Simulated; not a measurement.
## Molecular dynamics, with input and output: WH2Cl5OF (part 1 of 5)

The run: molecular dynamics of WH2Cl5OF. Method and program: RKS PBE/def2-SVP.

It belongs to a series of runs on one base structure; here: dynamics from the highest image of the converged band. Figures and captions count atoms from 1; the log counts them from 0 in places.

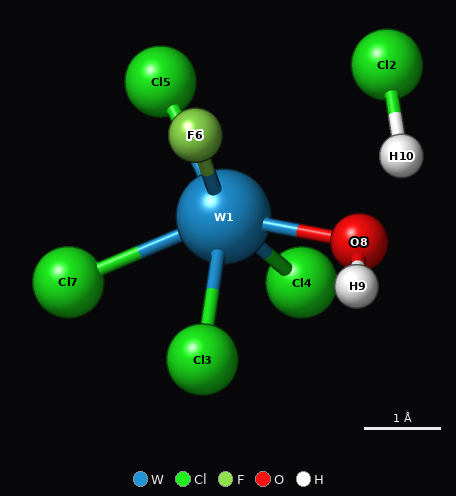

**Figure 1.** The starting structure (ball-and-stick view, seen at a tilt; atoms are numbered from 1 in the order of the input). Sticks mark near contacts.

## The input
```yaml
crystal:
  periodic: [false, false, false]
  atoms:
    - { symbol: W, position_ang: [0.206064, 0.282923, -0.110266] }
    - { symbol: Cl, position_ang: [-0.631278, 0.711112, 2.704453] }
    - { symbol: Cl, position_ang: [2.413929, 0.058859, -1.072703] }
    - { symbol: Cl, position_ang: [-0.269655, 2.515875, -0.329062] }
    - { symbol: Cl, position_ang: [-2.060713, -0.260296, -0.002827] }
    - { symbol: F, position_ang: [0.466341, -1.421459, 0.637832] }
    - { symbol: Cl, position_ang: [-0.21048, -0.130269, -2.361208] }
    - { symbol: O, position_ang: [1.545563, 0.928986, 1.292493] }
    - { symbol: H, position_ang: [2.479505, 0.672862, 1.12157] }
    - { symbol: H, position_ang: [0.774524, 0.87781, 2.33672] }
basis:
  gaussian: { orbitals: def2-SVP }
hamiltonian:
  xc: pbe
md:
  timestep: 0.5
  n_steps: 200
  ensemble: nve
  temperature: 300.0
  initial_velocities: maxwell_boltzmann
  seed: 7621
```

Run on 4 threads of Arm Neoverse V2, 24 GiB of memory available, shared host.

Launched with:
```bash
dft run input.yaml --threads 4 --pin off --max-ram 5120MiB --backend cpu --events-out ev --progress --plain --runs-dir out
```

## What the program printed
```
Engine: dft, aarch64-unknown-linux-gnu
Functional definition: PBE
  parameter kappa = 0.804
  parameter beta = 0.06672455060314922
  exchange = pbe_x(kappa = kappa, mu = beta*pi^2/3)
  correlation = pbe_c(beta = beta)
1689 factors; their error is unknown
mean field evaluation 1: about -69178.4755 eV, gradient 7.4e1 eV
mean field evaluation 2: about -68882.4209 eV, gradient 3.2e2 eV
mean field evaluation 4: about -69183.3578 eV, gradient 4.8e1 eV
mean field evaluation 8: about -69189.4746 eV, gradient 1.7e0 eV
mean field evaluation 16: about -69189.3787 eV, gradient 8.2e-3 eV
mean field -69189.37869425 eV, -2542.6627687684 hartree, gradient 3.2e-5 eV, S^2 0.000000; 0 other end points of the search recorded, 0 dependent functions left out
the calculation of the forces begins
reference -69189.37876560 eV, -2542.6627713903 hartree; 59, 59 occupied and 101, 101 virtual orbitals, 1689 factors
md step     0: t =     0.00 fs  T =   300.0 K  F+E_penalty+E_count = -69189.37869425 eV  E_kin = 0.310224 eV  conserved = -69189.06847025 eV  (36 SCF iters)
these checks for a lower state are left out or cut short: starts, cluster_reference, orbital_swaps, neighbouring_geometries, increment
1689 factors; their error is unknown
mean field -69189.37768064 eV, -2542.6627315188 hartree, gradient 1.2e-5 eV, S^2 0.000000; 0 other end points of the search recorded, 0 dependent functions left out
the calculation of the forces begins
reference -69189.37775197 eV, -2542.6627341401 hartree; 59, 59 occupied and 101, 101 virtual orbitals, 1689 factors
md step     1: t =     0.50 fs  T =   299.0 K  F+E_penalty+E_count = -69189.37768064 eV  E_kin = 0.309220 eV  conserved = -69189.06846102 eV  (35 SCF iters)
[... from here on the SCF iterations and repeated set-up lines of each step are left out, up to the last step ...]
md step     2: t =     1.00 fs  T =   296.1 K  F+E_penalty+E_count = -69189.37464451 eV  E_kin = 0.306213 eV  conserved = -69189.06843128 eV  (35 SCF iters)
md step     3: t =     1.50 fs  T =   291.7 K  F+E_penalty+E_count = -69189.37006248 eV  E_kin = 0.301671 eV  conserved = -69189.06839133 eV  (34 SCF iters)
md step     4: t =     2.00 fs  T =   286.5 K  F+E_penalty+E_count = -69189.36456767 eV  E_kin = 0.296214 eV  conserved = -69189.06835406 eV  (35 SCF iters)
md step     5: t =     2.50 fs  T =   280.9 K  F+E_penalty+E_count = -69189.35875408 eV  E_kin = 0.290426 eV  conserved = -69189.06832798 eV  (34 SCF iters)
md step     6: t =     3.00 fs  T =   275.3 K  F+E_penalty+E_count = -69189.35302825 eV  E_kin = 0.284710 eV  conserved = -69189.06831866 eV  (35 SCF iters)
md step     7: t =     3.50 fs  T =   270.0 K  F+E_penalty+E_count = -69189.34753583 eV  E_kin = 0.279212 eV  conserved = -69189.06832383 eV  (35 SCF iters)
md step     8: t =     4.00 fs  T =   264.8 K  F+E_penalty+E_count = -69189.34219206 eV  E_kin = 0.273856 eV  conserved = -69189.06833648 eV  (35 SCF iters)
md step     9: t =     4.50 fs  T =   259.6 K  F+E_penalty+E_count = -69189.33679459 eV  E_kin = 0.268448 eV  conserved = -69189.06834645 eV  (35 SCF iters)
md step    10: t =     5.00 fs  T =   254.2 K  F+E_penalty+E_count = -69189.33118455 eV  E_kin = 0.262840 eV  conserved = -69189.06834413 eV  (35 SCF iters)
md step    11: t =     5.50 fs  T =   248.6 K  F+E_penalty+E_count = -69189.32539537 eV  E_kin = 0.257071 eV  conserved = -69189.06832487 eV  (35 SCF iters)
md step    12: t =     6.00 fs  T =   243.1 K  F+E_penalty+E_count = -69189.31972160 eV  E_kin = 0.251429 eV  conserved = -69189.06829286 eV  (35 SCF iters)
md step    13: t =     6.50 fs  T =   238.3 K  F+E_penalty+E_count = -69189.31465726 eV  E_kin = 0.246398 eV  conserved = -69189.06825953 eV  (34 SCF iters)
md step    14: t =     7.00 fs  T =   234.5 K  F+E_penalty+E_count = -69189.31071518 eV  E_kin = 0.242475 eV  conserved = -69189.06823972 eV  (34 SCF iters)
md step    15: t =     7.50 fs  T =   232.0 K  F+E_penalty+E_count = -69189.30819954 eV  E_kin = 0.239956 eV  conserved = -69189.06824347 eV  (34 SCF iters)
md step    16: t =     8.00 fs  T =   230.9 K  F+E_penalty+E_count = -69189.30705041 eV  E_kin = 0.238779 eV  conserved = -69189.06827098 eV  (34 SCF iters)
md step    17: t =     8.50 fs  T =   230.7 K  F+E_penalty+E_count = -69189.30684339 eV  E_kin = 0.238532 eV  conserved = -69189.06831134 eV  (34 SCF iters)
md step    18: t =     9.00 fs  T =   230.7 K  F+E_penalty+E_count = -69189.30695000 eV  E_kin = 0.238600 eV  conserved = -69189.06834951 eV  (34 SCF iters)
md step    19: t =     9.50 fs  T =   230.5 K  F+E_penalty+E_count = -69189.30676902 eV  E_kin = 0.238395 eV  conserved = -69189.06837366 eV  (34 SCF iters)
md step    20: t =    10.00 fs  T =   229.7 K  F+E_penalty+E_count = -69189.30591569 eV  E_kin = 0.237536 eV  conserved = -69189.06837935 eV  (37 SCF iters)
md step    21: t =    10.50 fs  T =   228.1 K  F+E_penalty+E_count = -69189.30429431 eV  E_kin = 0.235924 eV  conserved = -69189.06837011 eV  (34 SCF iters)
md step    22: t =    11.00 fs  T =   226.0 K  F+E_penalty+E_count = -69189.30204511 eV  E_kin = 0.233690 eV  conserved = -69189.06835476 eV  (34 SCF iters)
md step    23: t =    11.50 fs  T =   223.5 K  F+E_penalty+E_count = -69189.29940958 eV  E_kin = 0.231067 eV  conserved = -69189.06834260 eV  (34 SCF iters)
md step    24: t =    12.00 fs  T =   220.7 K  F+E_penalty+E_count = -69189.29658099 eV  E_kin = 0.228241 eV  conserved = -69189.06834044 eV  (34 SCF iters)
md step    25: t =    12.50 fs  T =   217.8 K  F+E_penalty+E_count = -69189.29359492 eV  E_kin = 0.225244 eV  conserved = -69189.06835050 eV  (34 SCF iters)
md step    26: t =    13.00 fs  T =   214.6 K  F+E_penalty+E_count = -69189.29029532 eV  E_kin = 0.221926 eV  conserved = -69189.06836952 eV  (34 SCF iters)
md step    27: t =    13.50 fs  T =   210.8 K  F+E_penalty+E_count = -69189.28638829 eV  E_kin = 0.217998 eV  conserved = -69189.06838994 eV  (34 SCF iters)
md step    28: t =    14.00 fs  T =   206.1 K  F+E_penalty+E_count = -69189.28156740 eV  E_kin = 0.213167 eV  conserved = -69189.06840030 eV  (34 SCF iters)
md step    29: t =    14.50 fs  T =   200.5 K  F+E_penalty+E_count = -69189.27567890 eV  E_kin = 0.207287 eV  conserved = -69189.06839229 eV  (34 SCF iters)
md step    30: t =    15.00 fs  T =   193.9 K  F+E_penalty+E_count = -69189.26885416 eV  E_kin = 0.200491 eV  conserved = -69189.06836340 eV  (33 SCF iters)
md step    31: t =    15.50 fs  T =   186.9 K  F+E_penalty+E_count = -69189.26154778 eV  E_kin = 0.193228 eV  conserved = -69189.06832004 eV  (34 SCF iters)
md step    32: t =    16.00 fs  T =   180.0 K  F+E_penalty+E_count = -69189.25443674 eV  E_kin = 0.186161 eV  conserved = -69189.06827614 eV  (33 SCF iters)
md step    33: t =    16.50 fs  T =   174.0 K  F+E_penalty+E_count = -69189.24820306 eV  E_kin = 0.179955 eV  conserved = -69189.06824759 eV  (34 SCF iters)
md step    34: t =    17.00 fs  T =   169.3 K  F+E_penalty+E_count = -69189.24329199 eV  E_kin = 0.175048 eV  conserved = -69189.06824354 eV  (34 SCF iters)
md step    35: t =    17.50 fs  T =   165.9 K  F+E_penalty+E_count = -69189.23977074 eV  E_kin = 0.171509 eV  conserved = -69189.06826192 eV  (34 SCF iters)
md step    36: t =    18.00 fs  T =   163.5 K  F+E_penalty+E_count = -69189.23736169 eV  E_kin = 0.169071 eV  conserved = -69189.06829071 eV  (33 SCF iters)
md step    37: t =    18.50 fs  T =   161.8 K  F+E_penalty+E_count = -69189.23562631 eV  E_kin = 0.167311 eV  conserved = -69189.06831489 eV  (33 SCF iters)
md step    38: t =    19.00 fs  T =   160.4 K  F+E_penalty+E_count = -69189.23419318 eV  E_kin = 0.165868 eV  conserved = -69189.06832494 eV  (34 SCF iters)
md step    39: t =    19.50 fs  T =   159.2 K  F+E_penalty+E_count = -69189.23290864 eV  E_kin = 0.164589 eV  conserved = -69189.06832001 eV  (34 SCF iters)
md step    40: t =    20.00 fs  T =   158.2 K  F+E_penalty+E_count = -69189.23185072 eV  E_kin = 0.163543 eV  conserved = -69189.06830757 eV  (34 SCF iters)
md step    41: t =    20.50 fs  T =   157.5 K  F+E_penalty+E_count = -69189.23121764 eV  E_kin = 0.162919 eV  conserved = -69189.06829839 eV  (34 SCF iters)
md step    42: t =    21.00 fs  T =   157.5 K  F+E_penalty+E_count = -69189.23115832 eV  E_kin = 0.162856 eV  conserved = -69189.06830188 eV  (39 SCF iters)
md step    43: t =    21.50 fs  T =   157.9 K  F+E_penalty+E_count = -69189.23162116 eV  E_kin = 0.163298 eV  conserved = -69189.06832302 eV  (34 SCF iters)
md step    44: t =    22.00 fs  T =   158.5 K  F+E_penalty+E_count = -69189.23227923 eV  E_kin = 0.163920 eV  conserved = -69189.06835942 eV  (34 SCF iters)
md step    45: t =    22.50 fs  T =   158.8 K  F+E_penalty+E_count = -69189.23256747 eV  E_kin = 0.164165 eV  conserved = -69189.06840258 eV  (34 SCF iters)
md step    46: t =    23.00 fs  T =   158.0 K  F+E_penalty+E_count = -69189.23182420 eV  E_kin = 0.163386 eV  conserved = -69189.06843803 eV  (35 SCF iters)
md step    47: t =    23.50 fs  T =   155.7 K  F+E_penalty+E_count = -69189.22950857 eV  E_kin = 0.161056 eV  conserved = -69189.06845222 eV  (34 SCF iters)
md step    48: t =    24.00 fs  T =   151.8 K  F+E_penalty+E_count = -69189.22541435 eV  E_kin = 0.156978 eV  conserved = -69189.06843685 eV  (35 SCF iters)
md step    49: t =    24.50 fs  T =   146.4 K  F+E_penalty+E_count = -69189.21979484 eV  E_kin = 0.151401 eV  conserved = -69189.06839424 eV  (33 SCF iters)
md step    50: t =    25.00 fs  T =   140.2 K  F+E_penalty+E_count = -69189.21332210 eV  E_kin = 0.144984 eV  conserved = -69189.06833802 eV  (34 SCF iters)
md step    51: t =    25.50 fs  T =   134.0 K  F+E_penalty+E_count = -69189.20687286 eV  E_kin = 0.138585 eV  conserved = -69189.06828798 eV  (34 SCF iters)
md step    52: t =    26.00 fs  T =   128.6 K  F+E_penalty+E_count = -69189.20122502 eV  E_kin = 0.132965 eV  conserved = -69189.06826018 eV  (35 SCF iters)
md step    53: t =    26.50 fs  T =   124.3 K  F+E_penalty+E_count = -69189.19681313 eV  E_kin = 0.128554 eV  conserved = -69189.06825881 eV  (35 SCF iters)
md step    54: t =    27.00 fs  T =   121.3 K  F+E_penalty+E_count = -69189.19366474 eV  E_kin = 0.125390 eV  conserved = -69189.06827516 eV  (35 SCF iters)
md step    55: t =    27.50 fs  T =   119.2 K  F+E_penalty+E_count = -69189.19153177 eV  E_kin = 0.123237 eV  conserved = -69189.06829448 eV  (35 SCF iters)
md step    56: t =    28.00 fs  T =   117.8 K  F+E_penalty+E_count = -69189.19011792 eV  E_kin = 0.121813 eV  conserved = -69189.06830469 eV  (35 SCF iters)
md step    57: t =    28.50 fs  T =   117.0 K  F+E_penalty+E_count = -69189.18926566 eV  E_kin = 0.120963 eV  conserved = -69189.06830224 eV  (35 SCF iters)
md step    58: t =    29.00 fs  T =   116.7 K  F+E_penalty+E_count = -69189.18901389 eV  E_kin = 0.120722 eV  conserved = -69189.06829192 eV  (35 SCF iters)
md step    59: t =    29.50 fs  T =   117.2 K  F+E_penalty+E_count = -69189.18952379 eV  E_kin = 0.121241 eV  conserved = -69189.06828286 eV  (35 SCF iters)
md step    60: t =    30.00 fs  T =   118.6 K  F+E_penalty+E_count = -69189.19093296 eV  E_kin = 0.122648 eV  conserved = -69189.06828449 eV  (35 SCF iters)
md step    61: t =    30.50 fs  T =   120.8 K  F+E_penalty+E_count = -69189.19321142 eV  E_kin = 0.124911 eV  conserved = -69189.06830088 eV  (35 SCF iters)
md step    62: t =    31.00 fs  T =   123.5 K  F+E_penalty+E_count = -69189.19608721 eV  E_kin = 0.127756 eV  conserved = -69189.06833114 eV  (35 SCF iters)
md step    63: t =    31.50 fs  T =   126.4 K  F+E_penalty+E_count = -69189.19906474 eV  E_kin = 0.130697 eV  conserved = -69189.06836782 eV  (35 SCF iters)
md step    64: t =    32.00 fs  T =   128.8 K  F+E_penalty+E_count = -69189.20154183 eV  E_kin = 0.133142 eV  conserved = -69189.06839956 eV  (35 SCF iters)
md step    65: t =    32.50 fs  T =   130.1 K  F+E_penalty+E_count = -69189.20299033 eV  E_kin = 0.134575 eV  conserved = -69189.06841497 eV  (39 SCF iters)
md step    66: t =    33.00 fs  T =   130.3 K  F+E_penalty+E_count = -69189.20313884 eV  E_kin = 0.134732 eV  conserved = -69189.06840650 eV  (35 SCF iters)
md step    67: t =    33.50 fs  T =   129.3 K  F+E_penalty+E_count = -69189.20208354 eV  E_kin = 0.133707 eV  conserved = -69189.06837697 eV  (35 SCF iters)
md step    68: t =    34.00 fs  T =   127.6 K  F+E_penalty+E_count = -69189.20025376 eV  E_kin = 0.131916 eV  conserved = -69189.06833751 eV  (35 SCF iters)
md step    69: t =    34.50 fs  T =   125.6 K  F+E_penalty+E_count = -69189.19823326 eV  E_kin = 0.129928 eV  conserved = -69189.06830499 eV  (35 SCF iters)
md step    70: t =    35.00 fs  T =   124.0 K  F+E_penalty+E_count = -69189.19650243 eV  E_kin = 0.128209 eV  conserved = -69189.06829327 eV  (35 SCF iters)
md step    71: t =    35.50 fs  T =   122.7 K  F+E_penalty+E_count = -69189.19523386 eV  E_kin = 0.126929 eV  conserved = -69189.06830456 eV  (35 SCF iters)
md step    72: t =    36.00 fs  T =   121.8 K  F+E_penalty+E_count = -69189.19425599 eV  E_kin = 0.125927 eV  conserved = -69189.06832908 eV  (35 SCF iters)
md step    73: t =    36.50 fs  T =   120.7 K  F+E_penalty+E_count = -69189.19319939 eV  E_kin = 0.124849 eV  conserved = -69189.06835046 eV  (35 SCF iters)
md step    74: t =    37.00 fs  T =   119.3 K  F+E_penalty+E_count = -69189.19173994 eV  E_kin = 0.123383 eV  conserved = -69189.06835655 eV  (35 SCF iters)
md step    75: t =    37.50 fs  T =   117.5 K  F+E_penalty+E_count = -69189.18979812 eV  E_kin = 0.121456 eV  conserved = -69189.06834227 eV  (35 SCF iters)
md step    76: t =    38.00 fs  T =   115.4 K  F+E_penalty+E_count = -69189.18761084 eV  E_kin = 0.119298 eV  conserved = -69189.06831291 eV  (35 SCF iters)
md step    77: t =    38.50 fs  T =   113.5 K  F+E_penalty+E_count = -69189.18565294 eV  E_kin = 0.117374 eV  conserved = -69189.06827924 eV  (35 SCF iters)
md step    78: t =    39.00 fs  T =   112.4 K  F+E_penalty+E_count = -69189.18446676 eV  E_kin = 0.116214 eV  conserved = -69189.06825304 eV  (35 SCF iters)
md step    79: t =    39.50 fs  T =   112.4 K  F+E_penalty+E_count = -69189.18447527 eV  E_kin = 0.116233 eV  conserved = -69189.06824273 eV  (35 SCF iters)
md step    80: t =    40.00 fs  T =   113.7 K  F+E_penalty+E_count = -69189.18584783 eV  E_kin = 0.117596 eV  conserved = -69189.06825155 eV  (34 SCF iters)
md step    81: t =    40.50 fs  T =   116.2 K  F+E_penalty+E_count = -69189.18845541 eV  E_kin = 0.120181 eV  conserved = -69189.06827426 eV  (34 SCF iters)
md step    82: t =    41.00 fs  T =   119.6 K  F+E_penalty+E_count = -69189.19193617 eV  E_kin = 0.123634 eV  conserved = -69189.06830235 eV  (35 SCF iters)
md step    83: t =    41.50 fs  T =   123.3 K  F+E_penalty+E_count = -69189.19583907 eV  E_kin = 0.127515 eV  conserved = -69189.06832428 eV  (35 SCF iters)
md step    84: t =    42.00 fs  T =   127.1 K  F+E_penalty+E_count = -69189.19980789 eV  E_kin = 0.131478 eV  conserved = -69189.06833027 eV  (34 SCF iters)
md step    85: t =    42.50 fs  T =   131.0 K  F+E_penalty+E_count = -69189.20373260 eV  E_kin = 0.135415 eV  conserved = -69189.06831760 eV  (35 SCF iters)
md step    86: t =    43.00 fs  T =   134.9 K  F+E_penalty+E_count = -69189.20779315 eV  E_kin = 0.139500 eV  conserved = -69189.06829283 eV  (34 SCF iters)
md step    87: t =    43.50 fs  T =   139.3 K  F+E_penalty+E_count = -69189.21235798 eV  E_kin = 0.144088 eV  conserved = -69189.06827030 eV  (34 SCF iters)
md step    88: t =    44.00 fs  T =   144.6 K  F+E_penalty+E_count = -69189.21776540 eV  E_kin = 0.149500 eV  conserved = -69189.06826559 eV  (73 SCF iters)
md step    89: t =    44.50 fs  T =   150.7 K  F+E_penalty+E_count = -69189.22409015 eV  E_kin = 0.155803 eV  conserved = -69189.06828717 eV  (34 SCF iters)
md step    90: t =    45.00 fs  T =   157.3 K  F+E_penalty+E_count = -69189.23101870 eV  E_kin = 0.162687 eV  conserved = -69189.06833135 eV  (34 SCF iters)
md step    91: t =    45.50 fs  T =   163.9 K  F+E_penalty+E_count = -69189.23790316 eV  E_kin = 0.169517 eV  conserved = -69189.06838572 eV  (34 SCF iters)
md step    92: t =    46.00 fs  T =   169.7 K  F+E_penalty+E_count = -69189.24395528 eV  E_kin = 0.175520 eV  conserved = -69189.06843552 eV  (34 SCF iters)
md step    93: t =    46.50 fs  T =   174.1 K  F+E_penalty+E_count = -69189.24847424 eV  E_kin = 0.180003 eV  conserved = -69189.06847101 eV  (34 SCF iters)
md step    94: t =    47.00 fs  T =   176.5 K  F+E_penalty+E_count = -69189.25099959 eV  E_kin = 0.182509 eV  conserved = -69189.06849015 eV  (35 SCF iters)
md step    95: t =    47.50 fs  T =   176.8 K  F+E_penalty+E_count = -69189.25134734 eV  E_kin = 0.182851 eV  conserved = -69189.06849614 eV  (35 SCF iters)
md step    96: t =    48.00 fs  T =   175.1 K  F+E_penalty+E_count = -69189.24956125 eV  E_kin = 0.181069 eV  conserved = -69189.06849267 eV  (33 SCF iters)
md step    97: t =    48.50 fs  T =   171.5 K  F+E_penalty+E_count = -69189.24584939 eV  E_kin = 0.177369 eV  conserved = -69189.06848013 eV  (34 SCF iters)
md step    98: t =    49.00 fs  T =   166.4 K  F+E_penalty+E_count = -69189.24056500 eV  E_kin = 0.172110 eV  conserved = -69189.06845501 eV  (34 SCF iters)
md step    99: t =    49.50 fs  T =   160.4 K  F+E_penalty+E_count = -69189.23424461 eV  E_kin = 0.165832 eV  conserved = -69189.06841274 eV  (34 SCF iters)
md step   100: t =    50.00 fs  T =   154.1 K  F+E_penalty+E_count = -69189.22766382 eV  E_kin = 0.159312 eV  conserved = -69189.06835208 eV  (35 SCF iters)
md step   101: t =    50.50 fs  T =   148.5 K  F+E_penalty+E_count = -69189.22184249 eV  E_kin = 0.153562 eV  conserved = -69189.06828019 eV  (35 SCF iters)
md step   102: t =    51.00 fs  T =   144.8 K  F+E_penalty+E_count = -69189.21793545 eV  E_kin = 0.149723 eV  conserved = -69189.06821264 eV  (35 SCF iters)
md step   103: t =    51.50 fs  T =   143.9 K  F+E_penalty+E_count = -69189.21700220 eV  E_kin = 0.148834 eV  conserved = -69189.06816866 eV  (35 SCF iters)
md step   104: t =    52.00 fs  T =   146.6 K  F+E_penalty+E_count = -69189.21971759 eV  E_kin = 0.151553 eV  conserved = -69189.06816481 eV  (35 SCF iters)
md step   105: t =    52.50 fs  T =   152.7 K  F+E_penalty+E_count = -69189.22612549 eV  E_kin = 0.157917 eV  conserved = -69189.06820801 eV  (35 SCF iters)
md step   106: t =    53.00 fs  T =   161.7 K  F+E_penalty+E_count = -69189.23553482 eV  E_kin = 0.167243 eV  conserved = -69189.06829170 eV  (35 SCF iters)
md step   107: t =    53.50 fs  T =   172.3 K  F+E_penalty+E_count = -69189.24661143 eV  E_kin = 0.178213 eV  conserved = -69189.06839816 eV  (35 SCF iters)
md step   108: t =    54.00 fs  T =   182.9 K  F+E_penalty+E_count = -69189.25765156 eV  E_kin = 0.189150 eV  conserved = -69189.06850202 eV  (35 SCF iters)
md step   109: t =    54.50 fs  T =   191.9 K  F+E_penalty+E_count = -69189.26697393 eV  E_kin = 0.198396 eV  conserved = -69189.06857778 eV  (35 SCF iters)
md step   110: t =    55.00 fs  T =   198.0 K  F+E_penalty+E_count = -69189.27331912 eV  E_kin = 0.204711 eV  conserved = -69189.06860806 eV  (35 SCF iters)
md step   111: t =    55.50 fs  T =   200.7 K  F+E_penalty+E_count = -69189.27613409 eV  E_kin = 0.207546 eV  conserved = -69189.06858786 eV  (35 SCF iters)
```

Run time: the PBE/def2-SVP dynamics run behind this (10 atoms in its input) took 8.7 min of wall time on 4 threads of Arm Neoverse V2. The machine was shared, and the program was a development build.
